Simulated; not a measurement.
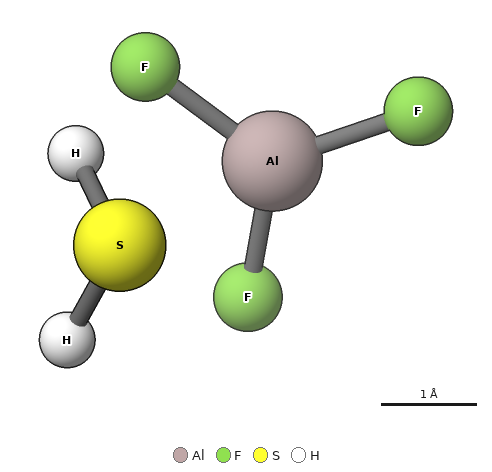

Figure 1. The starting structure (ball-and-stick view, seen at a tilt). Sticks mark near contacts. Bond lengths as drawn: Al–F 1.66 to 1.68 Å and H–S 1.37 to 1.39 Å.

Geometry relaxation of AlH$_{2}$SF$_{3}$

System: AlH$_{2}$SF$_{3}$.
Method: RKS PBE/def2-SVP.

It belongs to a series of runs on one base structure; here: end point A relaxed.

The program's output:
```
The last accepted step is kept in [file] (removed where the run ends without a failure and the disk answers)
Engine: dft, x86_64-unknown-linux-gnu
Functional definition: PBE
  parameter kappa = 0.804
  parameter beta = 0.06672455060314922
  exchange = pbe_x(kappa = kappa, mu = beta*pi^2/3)
  correlation = pbe_c(beta = beta)
958 factors; their error is unknown
mean field evaluation 1: about -25587.3329 eV, gradient 6.1e1 eV
mean field evaluation 2: about -25564.9966 eV, gradient 1.3e2 eV
mean field evaluation 4: about -25593.2965 eV, gradient 3.1e0 eV
mean field evaluation 8: about -25593.3229 eV, gradient 1.2e-1 eV
mean field evaluation 16: about -25593.2614 eV, gradient 4.8e-5 eV
mean field -25593.26141514 eV, -940.5350092707 hartree, gradient 4.8e-5 eV, S^2 0.000000; 0 other end points of the search recorded, 0 dependent functions left out
the calculation of the forces begins
reference -25593.26145629 eV, -940.5350107829 hartree; 29, 29 occupied and 59, 59 virtual orbitals, 958 factors
relax step   1: F+E_penalty+E_count = -25593.26141514 eV  Δ(F+E_penalty+E_count) = +0.000e0 eV  max|allowed force component| = 7.718e-1 eV/Å  Δτ_max = 0.0000 Å  (25 SCF iters, accepted)
these checks for a lower state are left out or cut short: starts, cluster_reference, orbital_swaps, neighbouring_geometries, increment
958 factors; their error is unknown
mean field -25593.37716772 eV, -940.5392630997 hartree, gradient 6.8e-6 eV, S^2 0.000000; 0 other end points of the search recorded, 0 dependent functions left out
the calculation of the forces begins
reference -25593.37720868 eV, -940.5392646049 hartree; 29, 29 occupied and 59, 59 virtual orbitals, 958 factors
relax step   2: F+E_penalty+E_count = -25593.37716772 eV  Δ(F+E_penalty+E_count) = -1.158e-1 eV  max|allowed force component| = 8.151e-1 eV/Å  Δτ_max = 0.1950 Å  (33 SCF iters, accepted)
these checks for a lower state are left out or cut short: starts, cluster_reference, orbital_swaps, neighbouring_geometries, increment
958 factors; their error is unknown
mean field evaluation 32: about -25593.5440 eV, gradient 1.6e-5 eV
mean field -25593.54395727 eV, -940.5453925025 hartree, gradient 1.6e-5 eV, S^2 0.000000; 0 other end points of the search recorded, 0 dependent functions left out
the calculation of the forces begins
reference -25593.54399811 eV, -940.5453940035 hartree; 29, 29 occupied and 59, 59 virtual orbitals, 958 factors
relax step   3: F+E_penalty+E_count = -25593.54395727 eV  Δ(F+E_penalty+E_count) = -1.668e-1 eV  max|allowed force component| = 7.199e-1 eV/Å  Δτ_max = 0.1955 Å  (28 SCF iters, accepted)
these checks for a lower state are left out or cut short: starts, cluster_reference, orbital_swaps, neighbouring_geometries, increment
958 factors; their error is unknown
mean field -25593.69843631 eV, -940.5510695024 hartree, gradient 1.7e-5 eV, S^2 0.000000; 0 other end points of the search recorded, 0 dependent functions left out
the calculation of the forces begins
reference -25593.69847671 eV, -940.5510709870 hartree; 29, 29 occupied and 59, 59 virtual orbitals, 958 factors
relax step   4: F+E_penalty+E_count = -25593.69843631 eV  Δ(F+E_penalty+E_count) = -1.545e-1 eV  max|allowed force component| = 3.982e-1 eV/Å  Δτ_max = 0.1946 Å  (28 SCF iters, accepted)
these checks for a lower state are left out or cut short: starts, cluster_reference, orbital_swaps, neighbouring_geometries, increment
958 factors; their error is unknown
mean field -25593.76327742 eV, -940.5534523693 hartree, gradient 9.9e-6 eV, S^2 0.000000; 0 other end points of the search recorded, 0 dependent functions left out
the calculation of the forces begins
reference -25593.76331723 eV, -940.5534538324 hartree; 29, 29 occupied and 59, 59 virtual orbitals, 958 factors
relax step   5: F+E_penalty+E_count = -25593.76327742 eV  Δ(F+E_penalty+E_count) = -6.484e-2 eV  max|allowed force component| = 2.728e-1 eV/Å  Δτ_max = 0.1980 Å  (28 SCF iters, accepted)
these checks for a lower state are left out or cut short: starts, cluster_reference, orbital_swaps, neighbouring_geometries, increment
958 factors; their error is unknown
mean field -25593.77841655 eV, -940.5540087220 hartree, gradient 7.2e-5 eV, S^2 0.000000; 0 other end points of the search recorded, 0 dependent functions left out
the calculation of the forces begins
reference -25593.77845647 eV, -940.5540101891 hartree; 29, 29 occupied and 59, 59 virtual orbitals, 958 factors
relax step   6: F+E_penalty+E_count = -25593.77841655 eV  Δ(F+E_penalty+E_count) = -1.514e-2 eV  max|allowed force component| = 1.149e-1 eV/Å  Δτ_max = 0.0693 Å  (23 SCF iters, accepted)
these checks for a lower state are left out or cut short: starts, cluster_reference, orbital_swaps, neighbouring_geometries, increment
958 factors; their error is unknown
mean field -25593.78647405 eV, -940.5543048299 hartree, gradient 1.0e-5 eV, S^2 0.000000; 0 other end points of the search recorded, 0 dependent functions left out
the calculation of the forces begins
reference -25593.78651416 eV, -940.5543063036 hartree; 29, 29 occupied and 59, 59 virtual orbitals, 958 factors
relax step   7: F+E_penalty+E_count = -25593.78647405 eV  Δ(F+E_penalty+E_count) = -8.058e-3 eV  max|allowed force component| = 1.641e-1 eV/Å  Δτ_max = 0.1110 Å  (27 SCF iters, accepted)
these checks for a lower state are left out or cut short: starts, cluster_reference, orbital_swaps, neighbouring_geometries, increment
958 factors; their error is unknown
mean field -25593.78696243 eV, -940.5543227773 hartree, gradient 7.8e-5 eV, S^2 0.000000; 0 other end points of the search recorded, 0 dependent functions left out
the calculation of the forces begins
reference -25593.78700264 eV, -940.5543242553 hartree; 29, 29 occupied and 59, 59 virtual orbitals, 958 factors
relax step   8: F+E_penalty+E_count = -25593.78696243 eV  Δ(F+E_penalty+E_count) = -4.884e-4 eV  max|allowed force component| = 2.308e-1 eV/Å  Δτ_max = 0.0716 Å  (23 SCF iters, accepted)
these checks for a lower state are left out or cut short: starts, cluster_reference, orbital_swaps, neighbouring_geometries, increment
958 factors; their error is unknown
mean field evaluation 64: about -25593.8414 eV, gradient 1.5e0 eV
mean field -25593.79013610 eV, -940.5544394077 hartree, gradient 6.8e-5 eV, S^2 0.000000; 0 other end points of the search recorded, 0 dependent functions left out
the calculation of the forces begins
reference -25593.79017630 eV, -940.5544408851 hartree; 29, 29 occupied and 59, 59 virtual orbitals, 958 factors
relax step   9: F+E_penalty+E_count = -25593.79013610 eV  Δ(F+E_penalty+E_count) = -3.174e-3 eV  max|allowed force component| = 2.751e-2 eV/Å  Δτ_max = 0.0242 Å  (23 SCF iters, accepted)
```

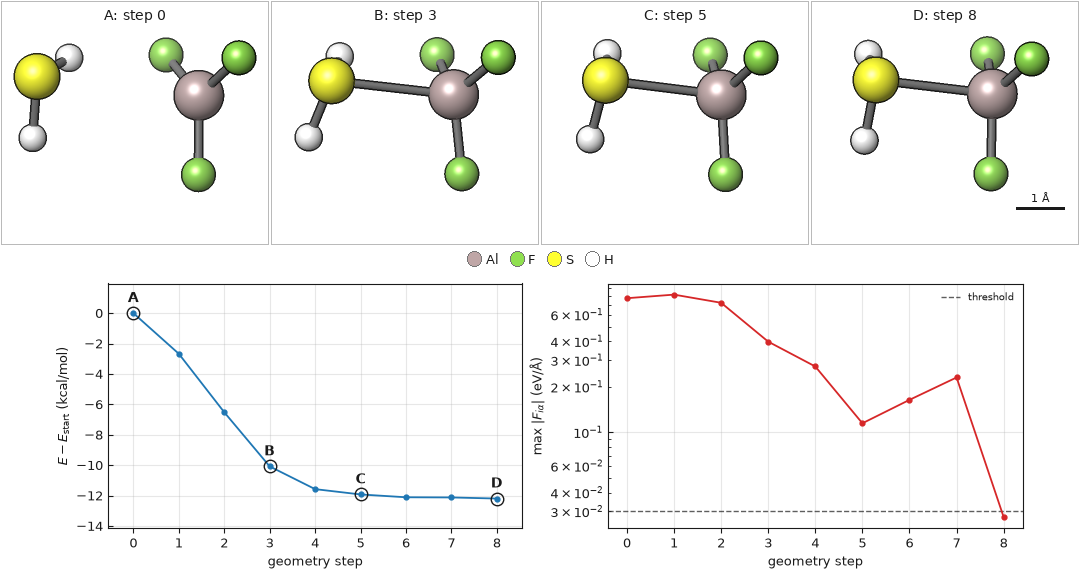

Figure 2. Frames of the relaxation (ball-and-stick view, seen at a tilt) above the curves, on which the letters mark them (the first geometry is step 0 here and step 1 in the log).

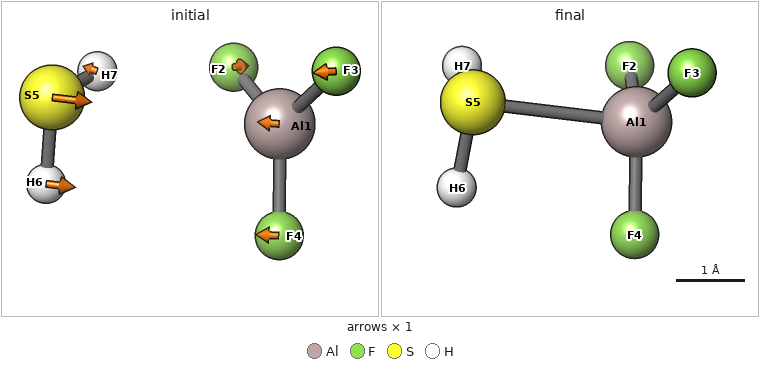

Figure 3. Before (left) and after (right) the relaxation, at one scale (ball-and-stick view, seen at a tilt). The orange arrows give the displacements, at true length. S5 moves most after the best rigid fit: 0.61 Å. Largest moves by element: S 0.61 Å, H 0.46 Å, F 0.37 Å, Al 0.35 Å. Among the contacts that change: Al1–S5 3.445 → 2.514 Å, S5–H7 1.388 → 1.367 Å, Al1–F4 1.664 → 1.678 Å, Al1–F3 1.658 → 1.672 Å. New bonds form: Al1–S5 (3.44 → 2.51 Å). Among the angles that change: F2–Al1–F3 121.2° → 117.5°, F3–Al1–F4 120.9° → 118.9°. The energy falls by 12.2 kcal/mol in 8 geometry steps. The largest force component goes from 0.77 to 0.028 eV/Å. (Atoms are counted from 1 in the order of the input.)

```
958 factors; their error is unknown
mean field -25593.79013610 eV, -940.5544394077 hartree, gradient 6.8e-5 eV, S^2 0.000000; 1 other end points of the search recorded, 0 dependent functions left out
the calculation of the forces begins
reference -25593.79017630 eV, -940.5544408851 hartree; 29, 29 occupied and 59, 59 virtual orbitals, 958 factors
Total energy: -25593.79017630 eV, -940.5544408851 hartree
Atom 0 at     0.066036    -0.068325     0.044129 Å, force     0.019748     0.027264     0.027514 eV/Å
Atom 1 at    -0.111097     0.453648     1.631564 Å, force    -0.013564     0.001368    -0.002980 eV/Å
Atom 2 at     1.478750     0.342496    -0.750523 Å, force    -0.014867    -0.014639    -0.015892 eV/Å
Atom 3 at    -1.339096    -0.264972    -0.851527 Å, force     0.006352    -0.001506    -0.000643 eV/Å
Atom 4 at     0.342592    -2.487818     0.668500 Å, force    -0.007376    -0.011146     0.010618 eV/Å
Atom 5 at    -0.967146    -2.707311     0.348898 Å, force     0.014646     0.003177     0.007340 eV/Å
Atom 6 at     0.039361    -2.131720     1.952659 Å, force    -0.004938    -0.004516    -0.025958 eV/Å
Dipole moment:    -0.129266    -0.882983     0.356216 e Å
```

Trajectory as extended XYZ (Å, eV, eV/Å), 9 frames, from step=1 to step=9:
```
7
Properties=species:S:1:pos:R:3:forces:R:3 step=1 energy=-25593.26142
Al    0.0860    0.2485   -0.0984   -0.1256  -0.5458   0.3403
F    -0.0566    0.1703    1.5775    0.0490   0.1712  -0.2400
F     1.5109    0.6952   -0.8196    0.0371   0.0233   0.0261
F    -1.3066    0.0758   -0.9920    0.0597   0.0259   0.0099
S     0.2851   -3.0187    0.9751   -0.1748   0.7718   0.0423
H    -1.0242   -3.0946    0.5953    0.0504  -0.0180   0.0297
H     0.0148   -1.9405    1.8057    0.1042  -0.4284  -0.2084
7
Properties=species:S:1:pos:R:3:forces:R:3 step=2 energy=-25593.37717
Al    0.1182    0.0564   -0.0893   -0.3023   0.2093   0.4415
F    -0.0709    0.2182    1.5897    0.1317  -0.2035  -0.3684
F     1.4941    0.6902   -0.7941   -0.0428  -0.3536   0.0785
F    -1.3073    0.0754   -0.9680    0.2305  -0.2736   0.0515
S     0.2966   -2.9057    0.8931   -0.1924   0.8151  -0.1875
H    -1.0290   -3.0754    0.5945    0.1233   0.0282   0.0283
H     0.0077   -1.9231    1.8177    0.0520  -0.2220  -0.0439
7
Properties=species:S:1:pos:R:3:forces:R:3 step=3 energy=-25593.54396
Al    0.1145    0.0147   -0.0662   -0.2739  -0.1000   0.3213
F    -0.0755    0.2030    1.6063    0.0969  -0.0158  -0.1840
F     1.5006    0.6198   -0.7785   -0.0399  -0.2819   0.0817
F    -1.3043    0.0185   -0.9550    0.1544  -0.1666   0.0212
S     0.3069   -2.7452    0.7820   -0.4895   0.7199   0.1065
H    -1.0255   -3.0541    0.6001    0.3586   0.1329  -0.0667
H    -0.0073   -1.9206    1.8551    0.1935  -0.2885  -0.2800
7
Properties=species:S:1:pos:R:3:forces:R:3 step=4 energy=-25593.69844
Al    0.0946   -0.0660   -0.0214   -0.2015   0.0103   0.1525
F    -0.0998    0.2236    1.6367    0.0685   0.0563  -0.0839
F     1.4992    0.4848   -0.7479   -0.0448  -0.2217   0.0951
F    -1.3136   -0.0482   -0.9267    0.0461  -0.1057  -0.0088
S     0.3170   -2.5768    0.6849   -0.3982   0.2831   0.3237
H    -0.9955   -2.9764    0.5574    0.2883   0.1785  -0.1682
H     0.0075   -1.9050    1.8606    0.2416  -0.2007  -0.3105
7
Properties=species:S:1:pos:R:3:forces:R:3 step=5 energy=-25593.76328
Al    0.0430   -0.1150    0.0342    0.2013   0.2728  -0.0061
F    -0.1503    0.2936    1.6700    0.0297  -0.0518  -0.2015
F     1.4918    0.2944   -0.7100   -0.1627  -0.0413   0.1270
F    -1.3473   -0.1105   -0.8985   -0.0270  -0.0891   0.0257
S     0.3589   -2.5086    0.6550   -0.2391  -0.0352   0.0196
H    -0.9607   -2.8195    0.4416    0.1571   0.0396   0.0098
H     0.0742   -1.8984    1.8514    0.0406  -0.0950   0.0255
7
Properties=species:S:1:pos:R:3:forces:R:3 step=6 energy=-25593.77842
Al    0.0571   -0.0960    0.0300    0.0264   0.0675   0.0352
F    -0.1394    0.3075    1.6603    0.0195   0.0352  -0.1149
F     1.4904    0.3320   -0.7212   -0.0503  -0.0068   0.0519
F    -1.3384   -0.1734   -0.8949    0.0059  -0.0230   0.0232
S     0.3413   -2.5047    0.6567   -0.0620  -0.0114   0.0580
H    -0.9794   -2.7719    0.4253    0.0426   0.0218   0.0043
H     0.0778   -1.9574    1.8875    0.0180  -0.0834  -0.0577
7
Properties=species:S:1:pos:R:3:forces:R:3 step=7 energy=-25593.78647
Al    0.0689   -0.0716    0.0402   -0.1520  -0.0708   0.0020
F    -0.1291    0.4007    1.6443    0.0170  -0.0038  -0.0524
F     1.4862    0.3518   -0.7342    0.0456   0.0129  -0.0154
F    -1.3304   -0.2468   -0.8733    0.0730   0.0286   0.0523
S     0.3308   -2.5081    0.6527    0.0119   0.1020   0.1641
H    -0.9900   -2.7288    0.3874   -0.0040   0.0244   0.0100
H     0.0731   -2.0612    1.9265    0.0085  -0.0933  -0.1606
7
Properties=species:S:1:pos:R:3:forces:R:3 step=8 energy=-25593.78696
Al    0.0627   -0.0859    0.0432    0.2308   0.2191  -0.0161
F    -0.1064    0.4443    1.6280   -0.0257  -0.0234   0.0570
F     1.4764    0.3434   -0.7496   -0.1045  -0.0850   0.0287
F    -1.3435   -0.2412   -0.8507   -0.0865  -0.0717  -0.0594
S     0.3478   -2.4898    0.6756   -0.0151  -0.0393  -0.0443
H    -0.9582   -2.7205    0.3483    0.0120  -0.0088   0.0081
H     0.0305   -2.1143    1.9489   -0.0110   0.0091   0.0260
7
Properties=species:S:1:pos:R:3:forces:R:3 step=9 energy=-25593.79014
Al    0.0660   -0.0683    0.0441    0.0197   0.0273   0.0275
F    -0.1111    0.4536    1.6316   -0.0136   0.0014  -0.0030
F     1.4788    0.3425   -0.7505   -0.0149  -0.0146  -0.0159
F    -1.3391   -0.2650   -0.8515    0.0064  -0.0015  -0.0006
S     0.3426   -2.4878    0.6685   -0.0074  -0.0111   0.0106
H    -0.9671   -2.7073    0.3489    0.0146   0.0032   0.0073
H     0.0394   -2.1317    1.9527   -0.0049  -0.0045  -0.0260
```

This output came from the following input.

The input:
```yaml
crystal:
  periodic: [false, false, false]
  atoms:
    - { symbol: Al, position_ang: [0.086045, 0.248507, -0.098386] }
    - { symbol: F, position_ang: [-0.056629, 0.170304, 1.577482] }
    - { symbol: F, position_ang: [1.510937, 0.695211, -0.81961] }
    - { symbol: F, position_ang: [-1.306634, 0.075846, -0.991966] }
    - { symbol: S, position_ang: [0.28506, -3.018741, 0.975147] }
    - { symbol: H, position_ang: [-1.024167, -3.094618, 0.595312] }
    - { symbol: H, position_ang: [0.014788, -1.94051, 1.805721] }
basis:
  gaussian: { orbitals: def2-SVP }
hamiltonian:
  xc: pbe
relax:
  f_tol: 0.03
  max_steps: 50
```

Launch command:
```bash
dft run input.yaml --threads 2 --pin off --max-ram 3072MiB --backend cpu --events-out ev --progress --plain --runs-dir out
```

Summary:

| quantity | value |
| --- | --- |
| outcome | converged |
| total energy | −25593.7902 eV |
| mean-field energy | −25593.7902 eV |
| largest force (length of the vector) at the end | 0.043 eV/Å |
| hardware | 2 threads of Intel Xeon (Granite Rapids), 32 GiB of memory available, shared host |
| wall time | 7.9 s (CPU time 15 s) |
| peak memory | 0.14 GiB |
